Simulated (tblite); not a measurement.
**Geometry relaxation, with input and output: C5H9O3 (part 2 of 2)**

C5H9O3, multiplicity 2; GFN2-xTB geometry optimisation, gas phase (tblite 0.8.0). It belongs to a series of runs on one base structure; here: H removed from sp3 C.

Geometry of the input (Å):
```
C  2.4656  -0.7013  0.4724
O  1.0954  -0.7508  0.4051
C  0.5463  0.2027  -0.4855
O  0.6752  1.5489  -0.0061
C  -0.4370  1.6934  0.8937
O  -1.4773  0.7638  0.5591
C  -0.9759  0.0639  -0.5899
C  -1.4964  -1.3558  -0.5888
H  2.9505  0.2082  0.1662
H  2.8853  -1.4470  1.1233
H  1.0027  0.1070  -1.4777
H  -0.8264  2.7119  0.8073
H  -0.1156  1.5204  1.9267
H  -1.3408  0.6023  -1.4686
H  -2.5980  -1.3489  -0.6747
H  -1.0931  -1.9301  -1.4180
H  -1.2675  -1.8766  0.3456
```

Trajectory as extended XYZ, continued
```
17
Properties=species:S:1:pos:R:3:forces:R:3 step=69 energy=-746.03941
C     2.4377   -0.7158    0.4132   -0.0070   0.0000  -0.0070
O     1.0937   -0.7821    0.1750   -0.0240   0.0230   0.0020
C     0.5622    0.2763   -0.5672   -0.0160   0.0200  -0.0120
O     0.6735    1.5007    0.1066    0.0140   0.0220   0.0080
C    -0.4821    1.5868    0.8958    0.0040  -0.0050   0.0120
O    -1.5253    1.0699    0.1269    0.0020  -0.0150  -0.0270
C    -0.9701    0.0901   -0.7440    0.0050  -0.0110  -0.0180
C    -1.4824   -1.3064   -0.4214   -0.0110  -0.0080  -0.0120
H     2.9597    0.1909    0.1720    0.0160   0.0000   0.0150
H     2.7573   -1.3672    1.2012    0.0270  -0.0160  -0.0080
H     1.1055    0.3824   -1.5173   -0.0180  -0.0150  -0.0060
H    -0.6876    2.6336    1.1293    0.0420   0.0060   0.0020
H    -0.3493    1.0036    1.8258   -0.0290   0.0040   0.0320
H    -1.2570    0.3705   -1.7654   -0.0190  -0.0110   0.0040
H    -2.5660   -1.2667   -0.3623   -0.0200  -0.0030   0.0080
H    -1.1942   -2.0007   -1.2042    0.0560  -0.0040  -0.0070
H    -1.0827   -1.6538    0.5261   -0.0220   0.0130   0.0130
17
Properties=species:S:1:pos:R:3:forces:R:3 step=79 energy=-746.04313
C     2.4402   -0.7094    0.4043   -0.0070  -0.0170  -0.0030
O     1.0934   -0.7896    0.1794   -0.0040   0.0150  -0.0320
C     0.5573    0.2680   -0.5633    0.0020   0.0330   0.0020
O     0.6784    1.4879    0.1161    0.0120   0.0330  -0.0120
C    -0.4793    1.5874    0.9005   -0.0020  -0.0080  -0.0070
O    -1.5256    1.0807    0.1271    0.0100  -0.0090  -0.0400
C    -0.9763    0.0941   -0.7401    0.0160  -0.0290  -0.0030
C    -1.4857   -1.3035   -0.4205   -0.0210  -0.0210   0.0050
H     2.9495    0.2082    0.1752   -0.0090  -0.0150   0.0100
H     2.7844   -1.3742    1.1708   -0.0090  -0.0140  -0.0110
H     1.0967    0.3662   -1.5176   -0.0190   0.0210   0.0310
H    -0.6612    2.6397    1.1310   -0.0190  -0.0110  -0.0050
H    -0.3680    1.0047    1.8337    0.0270   0.0060   0.0170
H    -1.2657    0.3684   -1.7636    0.0180   0.0090   0.0340
H    -2.5710   -1.2855   -0.4191   -0.0350   0.0030  -0.0120
H    -1.1380   -2.0002   -1.1772    0.0270  -0.0120   0.0180
H    -1.1359   -1.6310    0.5534    0.0140   0.0160   0.0090
17
Properties=species:S:1:pos:R:3:forces:R:3 step=88 energy=-746.04782
C     2.4381   -0.7229    0.3792    0.0020   0.0040  -0.0100
O     1.0919   -0.7952    0.1504    0.0090   0.0000  -0.0320
C     0.5561    0.2779   -0.5680   -0.0070   0.0210   0.0060
O     0.6808    1.4878    0.1289   -0.0050   0.0240  -0.0130
C    -0.4834    1.5881    0.9045   -0.0090  -0.0050  -0.0100
O    -1.5256    1.0969    0.1145    0.0230  -0.0410  -0.0010
C    -0.9773    0.0992   -0.7405    0.0110  -0.0170  -0.0220
C    -1.4819   -1.2980   -0.4040    0.0230  -0.0310   0.0300
H     2.9363    0.2110    0.1990    0.0310  -0.0080   0.0130
H     2.7872   -1.4245    1.1102   -0.0240  -0.0010  -0.0160
H     1.0830    0.3982   -1.5278    0.0160  -0.0200   0.0700
H    -0.6660    2.6387    1.1437    0.0030  -0.0170  -0.0200
H    -0.3756    1.0003    1.8361   -0.0250  -0.0100  -0.0200
H    -1.2562    0.3631   -1.7684   -0.0550   0.0000   0.0170
H    -2.5645   -1.3213   -0.5034    0.0460   0.0220  -0.0070
H    -1.0372   -2.0257   -1.0793   -0.0250   0.0660   0.0150
H    -1.2129   -1.5616    0.6150   -0.0140   0.0150   0.0000
17
Properties=species:S:1:pos:R:3:forces:R:3 step=98 energy=-746.05100
C     2.4382   -0.7346    0.3610    0.0000   0.0010   0.0060
O     1.0937   -0.7918    0.1211    0.0080  -0.0010  -0.0020
C     0.5588    0.2936   -0.5788    0.0080  -0.0040   0.0110
O     0.6772    1.4929    0.1368   -0.0070  -0.0030   0.0030
C    -0.4960    1.5799    0.9008   -0.0050   0.0020  -0.0020
O    -1.5280    1.1135    0.0852    0.0140   0.0010   0.0020
C    -0.9750    0.1048   -0.7516    0.0050  -0.0020  -0.0020
C    -1.4681   -1.2867   -0.3794    0.0020   0.0010   0.0060
H     2.9501    0.1994    0.2222   -0.0040  -0.0020  -0.0040
H     2.7665   -1.4604    1.0776    0.0080  -0.0090  -0.0080
H     1.0935    0.4278   -1.5306   -0.0080   0.0070   0.0050
H    -0.6768    2.6245    1.1619   -0.0020  -0.0030  -0.0010
H    -0.4034    0.9653    1.8166   -0.0110   0.0120  -0.0050
H    -1.2695    0.3448   -1.7795    0.0000   0.0050  -0.0170
H    -2.5453   -1.3260   -0.5121   -0.0050   0.0000   0.0040
H    -0.9942   -2.0268   -1.0171   -0.0040   0.0010   0.0000
H    -1.2287   -1.5082    0.6561    0.0020  -0.0060   0.0040
17
Properties=species:S:1:pos:R:3:forces:R:3 step=108 energy=-746.05186
C     2.4419   -0.7377    0.3581    0.0190  -0.0080  -0.0340
O     1.0998   -0.7984    0.1057    0.0130   0.0060   0.0060
C     0.5639    0.2978   -0.5756    0.0000  -0.0030   0.0090
O     0.6771    1.4863    0.1593   -0.0030  -0.0050   0.0030
C    -0.5120    1.5786    0.8978    0.0070   0.0000   0.0100
O    -1.5285    1.1290    0.0556    0.0030   0.0030   0.0050
C    -0.9687    0.1054   -0.7573   -0.0030   0.0080  -0.0090
C    -1.4639   -1.2797   -0.3639   -0.0100   0.0120  -0.0090
H     2.9552    0.1956    0.2257   -0.0020  -0.0010   0.0120
H     2.7806   -1.4896    1.0414   -0.0090   0.0060  -0.0020
H     1.0984    0.4525   -1.5248    0.0080  -0.0130   0.0110
H    -0.6863    2.6225    1.1635   -0.0160   0.0140  -0.0010
H    -0.4466    0.9566    1.8103   -0.0020   0.0020   0.0080
H    -1.2575    0.3269   -1.7904   -0.0010   0.0020  -0.0270
H    -2.5409   -1.3169   -0.4978   -0.0160  -0.0050   0.0080
H    -0.9927   -2.0290   -0.9923    0.0060  -0.0110   0.0040
H    -1.2265   -1.4878    0.6747    0.0060  -0.0070   0.0040
17
Properties=species:S:1:pos:R:3:forces:R:3 step=118 energy=-746.05329
C     2.4591   -0.7555    0.3248    0.0020   0.0000  -0.0020
O     1.1118   -0.8047    0.0986    0.0020   0.0040  -0.0020
C     0.5716    0.3020   -0.5612   -0.0040   0.0020  -0.0010
O     0.6726    1.4771    0.1981   -0.0010   0.0020  -0.0020
C    -0.5410    1.5834    0.8943    0.0030   0.0010   0.0040
O    -1.5316    1.1454    0.0168    0.0040   0.0000   0.0010
C    -0.9588    0.1055   -0.7651   -0.0040   0.0030   0.0000
C    -1.4603   -1.2703   -0.3459   -0.0010   0.0010  -0.0030
H     2.9649    0.1882    0.2433   -0.0020  -0.0020  -0.0040
H     2.8052   -1.5346    0.9733   -0.0010  -0.0010   0.0030
H     1.1151    0.4781   -1.5018   -0.0010  -0.0020   0.0030
H    -0.7159    2.6300    1.1512    0.0020   0.0010  -0.0010
H    -0.5137    0.9639    1.8106   -0.0070  -0.0020   0.0000
H    -1.2329    0.3037   -1.8074    0.0040  -0.0010   0.0030
H    -2.5394   -1.3021   -0.4682    0.0050  -0.0010  -0.0010
H    -0.9995   -2.0337   -0.9652   -0.0010  -0.0030   0.0030
H    -1.2142   -1.4645    0.6939    0.0000  -0.0020  -0.0020
```

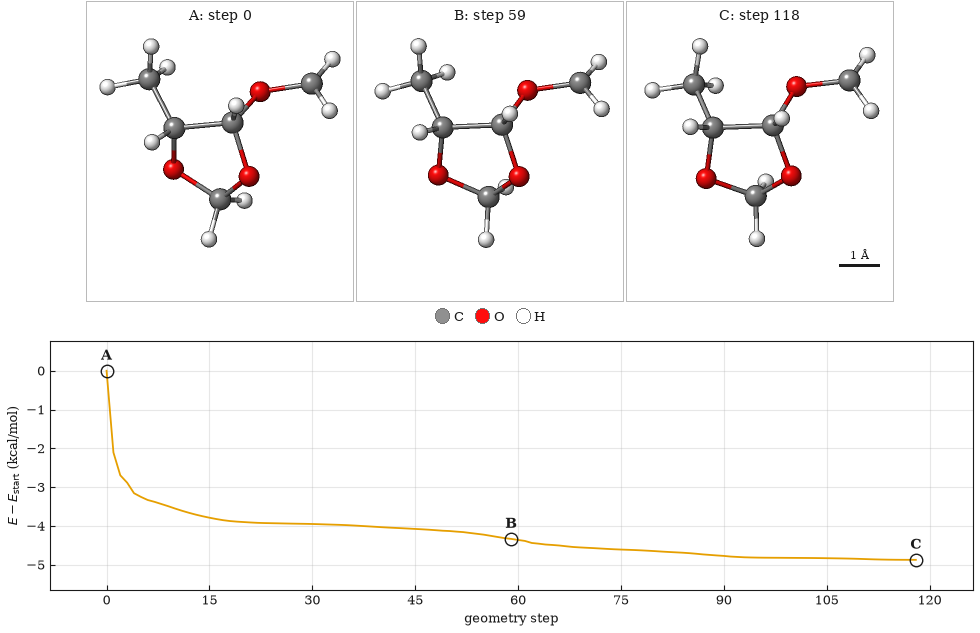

Frames of the relaxation (ball-and-stick view, seen on its broad side) above the curves, on which the letters mark them (steps are counted from 0).

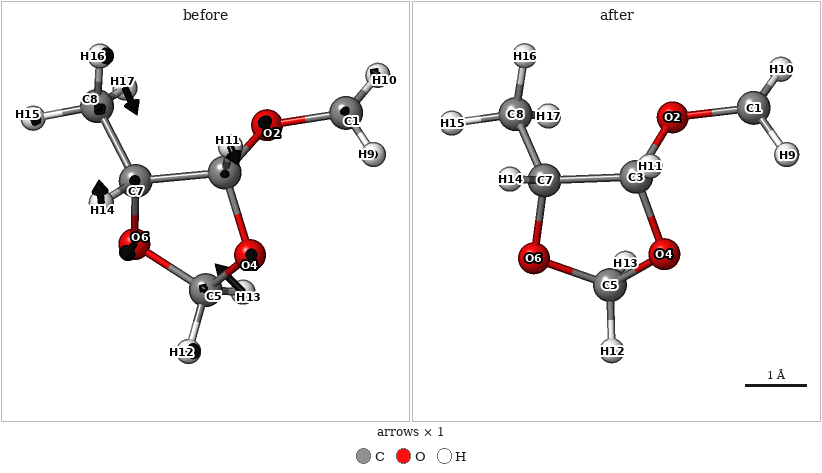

Before (left) and after (right) the relaxation, at one scale (ball-and-stick view, seen on its broad side). The black arrows give the displacements, at true length. The largest move after the best rigid fit is that of H13, 0.70 Å. By element the largest moves are H 0.70 Å, O 0.67 Å, C 0.26 Å. Among the contacts that change: C5–O6 1.435 → 1.394 Å, O4–C5 1.438 → 1.403 Å, C3–O4 1.435 → 1.403 Å, C3–C7 1.532 → 1.556 Å. Among the angles that change: O4–C5–O6 110.5° → 106.2°, H9–C1–H10 125.7° → 122.2°, O4–C3–H11 110.3° → 107.0°. Over 118 geometry steps the energy falls by 4.87 kcal/mol. The largest force component goes from 1.6 to 0.007 eV/Å. (Atoms are counted from 1 in the order of the input.)

Key numbers

| quantity | value |
| --- | --- |
| outcome | converged |
| total energy | −746.0533 eV |
| wall time | 0.52 s |
| peak memory | 0.18 GiB |

Hardware: one thread of Arm Neoverse V2. The host was shared with other jobs.
